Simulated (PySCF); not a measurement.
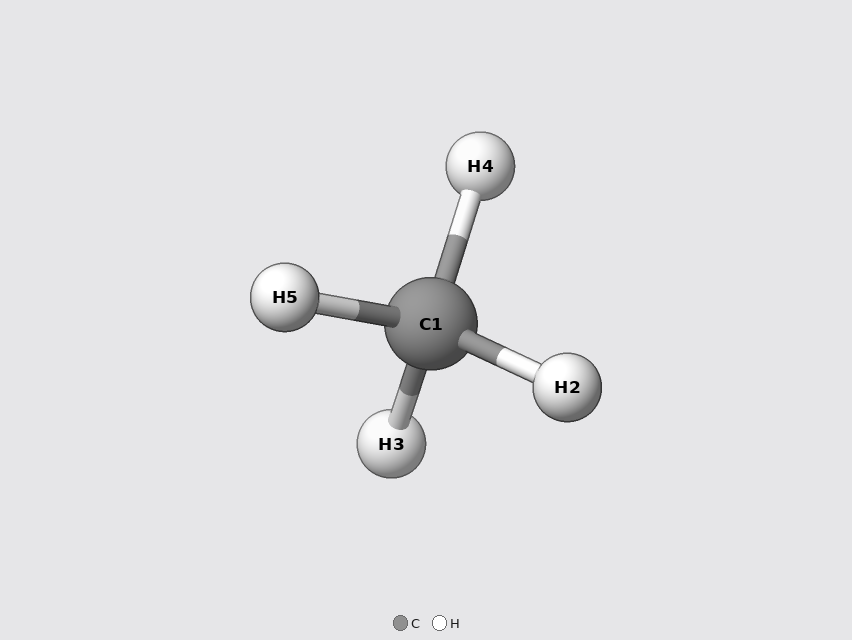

The atoms are numbered. The geometry was computed by an optimisation with PBE0-D4/def2-TZVP. No frequency run is at hand to confirm it as a minimum.

Describe the coordination of atom 1.

C1 has 4 neighbours (H2 at 1.09, H3 at 1.09, H4 at 1.09, H5 at 1.09 Å); the arrangement is tetrahedral.

The PBE0-D4/def2-TZVP relaxation behind this (5 atoms in its input) took 2.3 s (wall time) on 4 threads of Arm Neoverse V2. The host was shared, so the time is rough.
